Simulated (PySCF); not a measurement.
# X-ray absorption calculation, with input and output: COS

The run: X-ray absorption calculation of COS, SMILES O=C=S. Method and program: core-valence-separated TDA BHandHLYP/def2-TZVPD, K edges, non-relativistic, gas phase (PySCF 2.14.0).

The geometry comes from this level: PBE0-D3(BJ)/def2-TZVP.

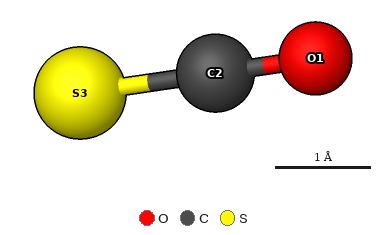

The input geometry (ball-and-stick view, seen at a tilt; atoms are numbered from 1 in the order of the input).

**Input**
```
{"job": {"kind": "xas", "xc": "BHandHLYP", "basis": "def2-TZVPD"}, "charge": 0, "multiplicity": 1}
O      0.000000    -0.000000    -1.287422
C      0.000000    -0.000000    -0.135065
S     -0.000000     0.000000     1.422487
```

The first line tells a small driver script what to run in PySCF; the rest is the geometry in Å.

**The program's output**
```
coarse grid: 3800 points
cycle   1  E = -511.4560023611  dE =  5.684e-01  |g| = 6.390e-01  |ddm| = 1.597e+00
cycle   2  E = -511.3349489046  dE =  1.211e-01  |g| = 1.066e+00  |ddm| = 7.532e-01
cycle   3  E = -511.5344376271  dE = -1.995e-01  |g| = 8.445e-02  |ddm| = 4.720e-01
cycle   4  E = -511.5357146759  dE = -1.277e-03  |g| = 5.272e-02  |ddm| = 9.300e-02
cycle   5  E = -511.5364062591  dE = -6.916e-04  |g| = 4.142e-03  |ddm| = 3.463e-02
cycle   6  E = -511.5364104342  dE = -4.175e-06  |g| = 1.155e-03  |ddm| = 5.380e-03
final grid: 34168 points
cycle   7  E = -511.5355808279  dE = -4.327e-06  |g| = 1.734e-03  |ddm| = 2.072e-02
cycle   8  E = -511.5355799531  dE =  8.748e-07  |g| = 2.769e-03  |ddm| = 2.387e-03
cycle   9  E = -511.5355814517  dE = -1.499e-06  |g| = 1.585e-04  |ddm| = 1.458e-03
cycle  10  E = -511.5355814562  dE = -4.575e-09  |g| = 6.466e-05  |ddm| = 1.760e-04
cycle  11  E = -511.5355814569  dE = -6.612e-10  |g| = 3.327e-05  |ddm| = 6.319e-05
cycle  12  E = -511.5355814572  dE = -2.842e-10  |g| = 7.920e-06  |ddm| = 2.464e-05
```

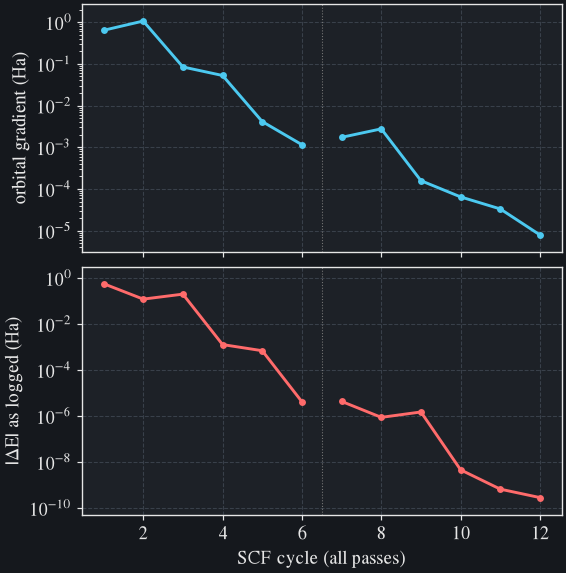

Convergence of the self-consistent field: orbital gradient and size of the energy change against the SCF cycle. The dotted line marks the change from a coarse to the final integration grid. The first 6 cycles use a coarse grid, the final grid takes over at cycle 7, and the field converges after 12 cycles in all.

```
converged SCF energy = -511.5355814572

C K edge
   eV          f      from atoms
  285.366   0.08355   C1
  285.366   0.08355   C1
  289.799   0.00067   C1
  290.850   0.01163   C1
  292.107   0.00051   C1
  292.107   0.00051   C1
  292.321   0.00001   C1
  293.067   0.00004   C1

O K edge
   eV          f      from atoms
  531.762   0.03916   O0
  531.762   0.03916   O0
  535.238   0.00339   O0
  536.957   0.01148   O0
  537.264   0.00250   O0
  537.264   0.00250   O0
  537.600   0.00000   O0
  538.068   0.00586   O0
```

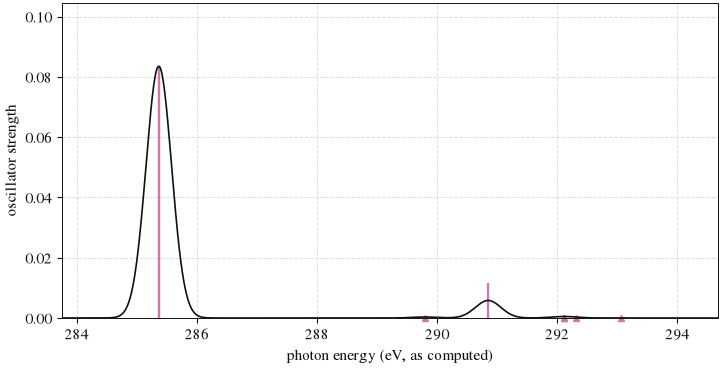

Core excitations at the C K edge, with a Gaussian envelope of 0.5 eV full width. The first lies at 285.37 eV, the strongest at 285.37 eV (f = 0.084).

**Summary**

```json
{"quantity": "outcome", "value": "converged"}
{"quantity": "total energy", "value": "−511.535581 hartree"}
{"quantity": "HOMO", "value": "−9.76 eV"}
{"quantity": "LUMO", "value": "0.10 eV"}
{"quantity": "dipole moment", "value": "0.82 D"}
{"quantity": "hardware", "value": "2 threads of Arm Neoverse V1, 24 GiB of memory available, shared host"}
{"quantity": "wall time", "value": "1.8 s (CPU time 2 s)"}
{"quantity": "peak memory", "value": "0.39 GiB"}
```
